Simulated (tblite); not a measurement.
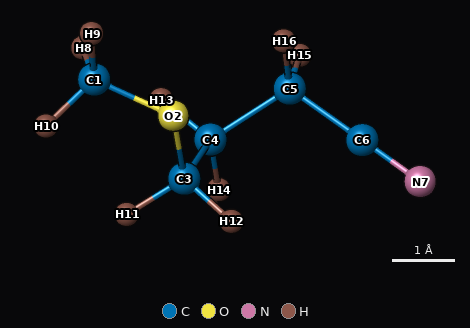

*The starting structure (ball-and-stick view, seen at a tilt; atoms are numbered from 1 in the order of the input).*

Bond lengths as drawn: C–C 1.46 to 1.54 Å, C–H 1.08 to 1.10 Å, C–N 1.16 Å and C–O 1.41 to 1.44 Å.

## Run report: C$_{5}$H$_{9}$NO, geometry relaxation

System: C$_{5}$H$_{9}$NO, SMILES COCCCC#N.
Method: GFN2-xTB geometry optimisation, gas phase (tblite 0.8.0).

## Output
```
step      E/eV     max force
  0    -604.92736    2.527
  1    -604.84216    7.131
  2    -604.98018    0.534
  3    -604.98781    0.296
  4    -605.00245    0.278
  5    -605.00574    0.215
  6    -605.00835    0.113
  7    -605.00972    0.127
  8    -605.01118    0.093
  9    -605.01217    0.096
 10    -605.01316    0.084
 11    -605.01416    0.093
 12    -605.01517    0.093
 13    -605.01602    0.070
 14    -605.01674    0.069
 15    -605.01739    0.061
 16    -605.01792    0.067
 17    -605.01829    0.046
 18    -605.01856    0.044
 19    -605.01879    0.046
 20    -605.01902    0.043
 21    -605.01926    0.041
 22    -605.01949    0.038
 23    -605.01949    0.038
 24    -605.01960    0.031
 25    -605.01964    0.194
 26    -605.01980    0.085
 27    -605.01986    0.028
 28    -605.01993    0.025
 29    -605.02008    0.064
 30    -605.02018    0.053
 31    -605.02028    0.022
 32    -605.02039    0.037
 33    -605.02053    0.068
 34    -605.02065    0.060
 35    -605.02075    0.023
 36    -605.02083    0.023
 37    -605.02092    0.056
 38    -605.02101    0.062
 39    -605.02109    0.040
 40    -605.02118    0.027
 41    -605.02129    0.050
 42    -605.02143    0.080
 43    -605.02159    0.075
 44    -605.02173    0.040
 45    -605.02188    0.043
 46    -605.02205    0.072
 47    -605.02225    0.091
 48    -605.02241    0.063
 49    -605.02251    0.023
 50    -605.02260    0.047
 51    -605.02269    0.058
 52    -605.02278    0.051
 53    -605.02286    0.025
 54    -605.02292    0.031
 55    -605.02298    0.053
 56    -605.02305    0.057
 57    -605.02311    0.034
 58    -605.02317    0.020
 59    -605.02322    0.034
 60    -605.02329    0.053
 61    -605.02336    0.050
 62    -605.02342    0.027
 63    -605.02347    0.020
 64    -605.02351    0.036
 65    -605.02356    0.040
 66    -605.02360    0.024
 67    -605.02363    0.013
 68    -605.02365    0.017
 69    -605.02367    0.020
 70    -605.02369    0.013
 71    -605.02370    0.008
 72    -605.02371    0.010
 73    -605.02371    0.010
 74    -605.02372    0.005
 75    -605.02372    0.006
 76    -605.02372    0.010
 77    -605.02373    0.012
 78    -605.02374    0.010
 79    -605.02374    0.008
 80    -605.02375    0.010
 81    -605.02376    0.017
 82    -605.02377    0.011
 83    -605.02378    0.005
 84    -605.02378    0.005
 85    -605.02378    0.009
 86    -605.02379    0.009
 87    -605.02379    0.004
```

## Trajectory as extended XYZ (Å, eV, eV/Å), 12 frames, from step=0 to step=87
```
16
Properties=species:S:1:pos:R:3:forces:R:3 step=0 energy=-604.92736
C    -2.3235    0.0105    0.2806   -0.1400   0.1300   0.2560
O    -1.1447    0.0257    1.0466    0.2800  -0.5410   0.0470
C    -0.1611   -0.9245    0.6066   -0.5780   0.5070  -0.1450
C     0.6925   -0.3257   -0.5216    0.2840  -0.6990   0.2070
C     1.3891    0.9673   -0.1051    0.4800   0.3070   0.0190
C     2.4244    0.7442    0.8984    1.2060  -0.2450   1.1820
N     3.2611    0.5580    1.6847   -1.8210   0.3840  -1.7090
H    -2.1195    0.2889   -0.7531   -0.0910  -0.0950  -0.2220
H    -3.0128    0.7507    0.7032    0.2690  -0.0810   0.0420
H    -2.8162   -0.9701    0.3321    0.0930   0.0270  -0.1460
H    -0.6579   -1.8492    0.2716    0.0470   0.1490  -0.0610
H     0.4520   -1.1829    1.4653    0.1130   0.2110   0.2100
H     0.0571   -0.1210   -1.3741   -0.1450   0.0790  -0.2330
H     1.4373   -1.0806   -0.8288   -0.1950   0.2640   0.0950
H     1.8544    1.4118   -1.0024    0.0810  -0.1040   0.2860
H     0.6604    1.7061    0.2599    0.1160  -0.2930   0.1720
16
Properties=species:S:1:pos:R:3:forces:R:3 step=7 energy=-605.00972
C    -2.3226    0.0106    0.2848   -0.0010  -0.0210  -0.0110
O    -1.1518   -0.0007    1.0622    0.0090   0.0100  -0.0650
C    -0.1720   -0.9076    0.6069    0.0130  -0.0010   0.0270
C     0.6933   -0.3364   -0.5228   -0.0250   0.0560  -0.0370
C     1.3947    0.9653   -0.1169    0.0450   0.0230   0.0560
C     2.4074    0.7463    0.8822    0.0750  -0.0830   0.0610
N     3.2271    0.5619    1.6579   -0.0470   0.0030  -0.0220
H    -2.1319    0.2752   -0.7622    0.0230   0.0290   0.0320
H    -2.9815    0.7553    0.7245   -0.0110   0.0120   0.0270
H    -2.8110   -0.9707    0.3103   -0.0490  -0.0120  -0.0100
H    -0.6522   -1.8352    0.2612    0.0520  -0.0100   0.0340
H     0.4507   -1.1394    1.4765    0.0160   0.0640  -0.0140
H     0.0610   -0.1191   -1.3851   -0.0140  -0.0380  -0.0620
H     1.4332   -1.0802   -0.8184   -0.0020  -0.0540   0.0060
H     1.8823    1.4129   -0.9880   -0.0400   0.0390  -0.0070
H     0.6657    1.6708    0.2905   -0.0460  -0.0150  -0.0160
16
Properties=species:S:1:pos:R:3:forces:R:3 step=15 energy=-605.01739
C    -2.3292    0.0113    0.2822    0.0020   0.0050  -0.0090
O    -1.1555   -0.0016    1.0542    0.0070   0.0060  -0.0270
C    -0.1643   -0.8960    0.6032    0.0090  -0.0340   0.0420
C     0.6936   -0.3388   -0.5379    0.0000   0.0260  -0.0060
C     1.3938    0.9584   -0.1172    0.0130   0.0500   0.0220
C     2.4060    0.7276    0.8818    0.0270  -0.0310   0.0200
N     3.2192    0.5435    1.6644   -0.0440  -0.0120  -0.0400
H    -2.1362    0.2907   -0.7597   -0.0200   0.0140   0.0020
H    -2.9818    0.7523    0.7378   -0.0270   0.0240  -0.0070
H    -2.8275   -0.9659    0.2989    0.0280  -0.0120  -0.0110
H    -0.6183   -1.8448    0.2853   -0.0210  -0.0200   0.0280
H     0.4710   -1.0845    1.4729    0.0250  -0.0010   0.0210
H     0.0688   -0.1347   -1.4093   -0.0140   0.0130  -0.0100
H     1.4275   -1.0945   -0.8173    0.0450  -0.0210  -0.0170
H     1.8698    1.4384   -0.9762    0.0140  -0.0120  -0.0390
H     0.6555    1.6476    0.3008   -0.0430   0.0050   0.0330
16
Properties=species:S:1:pos:R:3:forces:R:3 step=23 energy=-605.01949
C    -2.3293    0.0141    0.2783    0.0140   0.0030  -0.0130
O    -1.1513    0.0041    1.0454   -0.0100   0.0230   0.0150
C    -0.1572   -0.8951    0.6064   -0.0250   0.0060   0.0280
C     0.6961   -0.3396   -0.5407   -0.0160  -0.0220   0.0000
C     1.3890    0.9612   -0.1171   -0.0020  -0.0030   0.0020
C     2.4022    0.7198    0.8772    0.0040  -0.0020   0.0180
N     3.2110    0.5223    1.6605    0.0080  -0.0180  -0.0060
H    -2.1466    0.3038   -0.7623    0.0140  -0.0020  -0.0190
H    -2.9865    0.7510    0.7372    0.0090  -0.0240   0.0150
H    -2.8194   -0.9673    0.2899    0.0170   0.0010  -0.0030
H    -0.6104   -1.8517    0.3101    0.0050   0.0070  -0.0180
H     0.4823   -1.0671    1.4775   -0.0040   0.0100   0.0060
H     0.0696   -0.1373   -1.4113   -0.0220   0.0000  -0.0030
H     1.4354   -1.0904   -0.8217    0.0200  -0.0150  -0.0070
H     1.8625    1.4426   -0.9769   -0.0100   0.0200  -0.0080
H     0.6449    1.6386    0.3114   -0.0010   0.0180  -0.0050
16
Properties=species:S:1:pos:R:3:forces:R:3 step=31 energy=-605.02028
C    -2.3250    0.0146    0.2751    0.0000  -0.0060   0.0040
O    -1.1504    0.0091    1.0460   -0.0020   0.0120   0.0080
C    -0.1579   -0.8922    0.6100   -0.0090   0.0010   0.0140
C     0.6945   -0.3397   -0.5387   -0.0070  -0.0050   0.0020
C     1.3873    0.9620   -0.1167   -0.0040   0.0100  -0.0060
C     2.4010    0.7176    0.8770    0.0160  -0.0030  -0.0010
N     3.2124    0.5126    1.6557   -0.0110  -0.0070  -0.0120
H    -2.1399    0.3050   -0.7655   -0.0060   0.0150   0.0110
H    -2.9869    0.7433    0.7392   -0.0060   0.0000  -0.0210
H    -2.8080   -0.9701    0.2847    0.0050  -0.0110  -0.0120
H    -0.6125   -1.8465    0.3088    0.0030  -0.0060   0.0160
H     0.4789   -1.0636    1.4828    0.0090  -0.0070  -0.0010
H     0.0633   -0.1410   -1.4070    0.0010   0.0110  -0.0050
H     1.4336   -1.0912   -0.8206    0.0090   0.0010   0.0010
H     1.8571    1.4466   -0.9766    0.0150  -0.0020  -0.0130
H     0.6450    1.6426    0.3096   -0.0130  -0.0020   0.0180
16
Properties=species:S:1:pos:R:3:forces:R:3 step=39 energy=-605.02109
C    -2.3208    0.0144    0.2707   -0.0010  -0.0050   0.0030
O    -1.1519    0.0156    1.0510    0.0030   0.0020  -0.0100
C    -0.1581   -0.8867    0.6189   -0.0040  -0.0050   0.0000
C     0.6908   -0.3379   -0.5349   -0.0040  -0.0040   0.0030
C     1.3843    0.9652   -0.1183   -0.0010   0.0070   0.0040
C     2.4014    0.7139    0.8692    0.0290  -0.0200   0.0180
N     3.2129    0.4920    1.6432   -0.0020   0.0080  -0.0090
H    -2.1322    0.3174   -0.7657    0.0040   0.0040   0.0090
H    -2.9982    0.7306    0.7317    0.0020  -0.0060   0.0060
H    -2.7874   -0.9783    0.2682   -0.0150   0.0010  -0.0180
H    -0.6142   -1.8422    0.3234    0.0060  -0.0090  -0.0010
H     0.4810   -1.0596    1.4900    0.0010   0.0260   0.0000
H     0.0575   -0.1404   -1.4020    0.0010  -0.0040  -0.0030
H     1.4320   -1.0876   -0.8163   -0.0080  -0.0090  -0.0020
H     1.8517    1.4493   -0.9799   -0.0020   0.0030  -0.0080
H     0.6437    1.6432    0.3147   -0.0080   0.0130   0.0060
16
Properties=species:S:1:pos:R:3:forces:R:3 step=47 energy=-605.02225
C    -2.3222    0.0116    0.2610    0.0010   0.0120  -0.0100
O    -1.1631    0.0147    1.0554   -0.0070  -0.0170  -0.0010
C    -0.1585   -0.8786    0.6307   -0.0040  -0.0050   0.0110
C     0.6837   -0.3358   -0.5306   -0.0100  -0.0130   0.0110
C     1.3824    0.9655   -0.1162    0.0000  -0.0010  -0.0130
C     2.4106    0.7028    0.8568    0.0590  -0.0210   0.0660
N     3.2268    0.4681    1.6227   -0.0380   0.0240  -0.0540
H    -2.1219    0.3474   -0.7624   -0.0130   0.0010  -0.0210
H    -3.0171    0.7051    0.7305   -0.0050  -0.0070   0.0110
H    -2.7746   -0.9874    0.2224    0.0130   0.0120   0.0020
H    -0.6019   -1.8463    0.3542    0.0150   0.0100  -0.0070
H     0.4876   -1.0236    1.5015   -0.0110  -0.0070   0.0100
H     0.0509   -0.1406   -1.3984   -0.0150   0.0000   0.0090
H     1.4215   -1.0896   -0.8109    0.0000   0.0020  -0.0010
H     1.8391    1.4514   -0.9820    0.0120   0.0170  -0.0090
H     0.6490    1.6443    0.3292    0.0010  -0.0070  -0.0020
16
Properties=species:S:1:pos:R:3:forces:R:3 step=55 energy=-605.02298
C    -2.3237    0.0121    0.2505   -0.0040  -0.0030  -0.0030
O    -1.1728    0.0124    1.0571   -0.0020  -0.0010  -0.0070
C    -0.1584   -0.8742    0.6424   -0.0050   0.0000   0.0020
C     0.6788   -0.3349   -0.5241   -0.0030  -0.0150   0.0040
C     1.3842    0.9649   -0.1162   -0.0050  -0.0070   0.0020
C     2.4200    0.6953    0.8474    0.0380   0.0060   0.0360
N     3.2438    0.4578    1.6039   -0.0190   0.0130  -0.0300
H    -2.1230    0.3728   -0.7648    0.0070   0.0040   0.0010
H    -3.0324    0.6842    0.7304    0.0000  -0.0040   0.0040
H    -2.7611   -0.9916    0.1864    0.0010  -0.0060  -0.0010
H    -0.5883   -1.8500    0.3726   -0.0090   0.0150  -0.0010
H     0.4853   -1.0043    1.5176   -0.0050  -0.0060  -0.0030
H     0.0380   -0.1414   -1.3863   -0.0010   0.0070   0.0020
H     1.4123   -1.0910   -0.8083    0.0070  -0.0040  -0.0070
H     1.8358    1.4557   -0.9827   -0.0080  -0.0080   0.0000
H     0.6540    1.6409    0.3382    0.0080   0.0100   0.0010
16
Properties=species:S:1:pos:R:3:forces:R:3 step=63 energy=-605.02347
C    -2.3258    0.0109    0.2426    0.0020   0.0020   0.0060
O    -1.1803    0.0125    1.0569    0.0020   0.0050   0.0060
C    -0.1619   -0.8732    0.6500   -0.0060   0.0030   0.0000
C     0.6765   -0.3360   -0.5163   -0.0100  -0.0030  -0.0010
C     1.3870    0.9626   -0.1124   -0.0030  -0.0090  -0.0010
C     2.4321    0.6968    0.8424    0.0180  -0.0060  -0.0060
N     3.2664    0.4617    1.5878   -0.0070   0.0090  -0.0040
H    -2.1236    0.3933   -0.7646    0.0050  -0.0030   0.0000
H    -3.0457    0.6651    0.7304   -0.0070   0.0000   0.0020
H    -2.7498   -0.9970    0.1584    0.0020  -0.0030  -0.0030
H    -0.5917   -1.8496    0.3830    0.0060   0.0020  -0.0080
H     0.4783   -0.9992    1.5283   -0.0040  -0.0040  -0.0040
H     0.0317   -0.1370   -1.3742   -0.0010   0.0010  -0.0100
H     1.4063   -1.0930   -0.8089   -0.0020   0.0010   0.0170
H     1.8307    1.4487   -0.9859    0.0000   0.0050   0.0130
H     0.6624    1.6420    0.3463    0.0040   0.0000  -0.0060
16
Properties=species:S:1:pos:R:3:forces:R:3 step=71 energy=-605.02370
C    -2.3274    0.0107    0.2403    0.0050   0.0010   0.0030
O    -1.1856    0.0128    1.0596    0.0040   0.0010   0.0060
C    -0.1661   -0.8712    0.6531    0.0000  -0.0010   0.0000
C     0.6735   -0.3358   -0.5131    0.0010  -0.0010   0.0020
C     1.3888    0.9606   -0.1113   -0.0010  -0.0010   0.0000
C     2.4401    0.6957    0.8370    0.0020   0.0050  -0.0010
N     3.2792    0.4678    1.5792   -0.0010  -0.0020  -0.0030
H    -2.1215    0.4034   -0.7620   -0.0040   0.0030  -0.0040
H    -3.0553    0.6545    0.7301   -0.0030  -0.0010   0.0000
H    -2.7420   -1.0001    0.1440   -0.0060  -0.0020  -0.0010
H    -0.5943   -1.8479    0.3844   -0.0020   0.0000  -0.0040
H     0.4736   -0.9985    1.5314   -0.0020   0.0020   0.0000
H     0.0305   -0.1362   -1.3725    0.0060  -0.0050   0.0000
H     1.4014   -1.0961   -0.8014    0.0010   0.0000   0.0000
H     1.8290    1.4475   -0.9860   -0.0010   0.0020   0.0020
H     0.6684    1.6418    0.3511    0.0000  -0.0020  -0.0010
16
Properties=species:S:1:pos:R:3:forces:R:3 step=79 energy=-605.02374
C    -2.3283    0.0112    0.2401    0.0040   0.0000   0.0010
O    -1.1867    0.0128    1.0599    0.0040   0.0030   0.0020
C    -0.1668   -0.8711    0.6537   -0.0010   0.0010  -0.0040
C     0.6748   -0.3365   -0.5116    0.0010  -0.0010  -0.0010
C     1.3890    0.9610   -0.1110   -0.0010  -0.0010   0.0000
C     2.4425    0.6973    0.8352   -0.0040  -0.0040   0.0030
N     3.2824    0.4677    1.5759    0.0000   0.0020  -0.0040
H    -2.1226    0.4068   -0.7611   -0.0020   0.0030  -0.0030
H    -3.0579    0.6523    0.7311    0.0030   0.0020   0.0010
H    -2.7420   -0.9997    0.1409   -0.0010  -0.0030   0.0000
H    -0.5957   -1.8469    0.3828    0.0030  -0.0030   0.0030
H     0.4720   -0.9992    1.5328   -0.0060   0.0000  -0.0050
H     0.0337   -0.1393   -1.3730    0.0000   0.0010   0.0020
H     1.4030   -1.0972   -0.7981    0.0040   0.0000   0.0050
H     1.8274    1.4489   -0.9860   -0.0030   0.0000  -0.0010
H     0.6678    1.6408    0.3522    0.0020   0.0000   0.0010
16
Properties=species:S:1:pos:R:3:forces:R:3 step=87 energy=-605.02379
C    -2.3289    0.0123    0.2400    0.0010   0.0000   0.0000
O    -1.1863    0.0134    1.0584    0.0000   0.0000   0.0020
C    -0.1676   -0.8720    0.6528    0.0000   0.0020  -0.0010
C     0.6764   -0.3378   -0.5108    0.0010   0.0000  -0.0010
C     1.3880    0.9612   -0.1105    0.0000   0.0000   0.0010
C     2.4429    0.6982    0.8343   -0.0020   0.0000  -0.0030
N     3.2850    0.4688    1.5725    0.0020   0.0010   0.0020
H    -2.1252    0.4099   -0.7609    0.0000  -0.0010   0.0000
H    -3.0579    0.6523    0.7334    0.0010   0.0010  -0.0010
H    -2.7423   -0.9987    0.1401    0.0010   0.0010  -0.0010
H    -0.5971   -1.8473    0.3811    0.0000   0.0010   0.0020
H     0.4695   -1.0012    1.5327    0.0000  -0.0010  -0.0020
H     0.0376   -0.1428   -1.3744    0.0000  -0.0020   0.0000
H     1.4073   -1.0976   -0.7928    0.0000  -0.0010  -0.0020
H     1.8244    1.4503   -0.9859   -0.0020  -0.0010   0.0020
H     0.6665    1.6398    0.3539   -0.0020  -0.0010   0.0010
```

This output came from the following input.

## Input
```
{"job": {"xc": "GFN2-xTB", "basis": "xTB", "kind": "relax"}, "charge": 0, "multiplicity": 1}
C     -2.323500     0.010500     0.280600
O     -1.144700     0.025700     1.046600
C     -0.161100    -0.924500     0.606600
C      0.692500    -0.325700    -0.521600
C      1.389100     0.967300    -0.105100
C      2.424400     0.744200     0.898400
N      3.261100     0.558000     1.684700
H     -2.119500     0.288900    -0.753100
H     -3.012800     0.750700     0.703200
H     -2.816200    -0.970100     0.332100
H     -0.657900    -1.849200     0.271600
H      0.452000    -1.182900     1.465300
H      0.057100    -0.121000    -1.374100
H      1.437300    -1.080600    -0.828800
H      1.854400     1.411800    -1.002400
H      0.660400     1.706100     0.259900
```

The first line tells a small driver script what to run in tblite; the rest is the geometry in Å.

Launched with:
```bash
OMP_NUM_THREADS=1 python <driver script> task.json out
```

## Results in brief

```json
{"quantity": "outcome", "value": "converged"}
{"quantity": "total energy", "value": "−605.0238 eV"}
{"quantity": "hardware", "value": "1 CPU thread, shared host"}
{"quantity": "wall time", "value": "1.2 s"}
{"quantity": "peak memory", "value": "0.18 GiB"}
```

Hardware: one thread of Intel Xeon at 2.5 GHz. The machine was shared with other jobs.
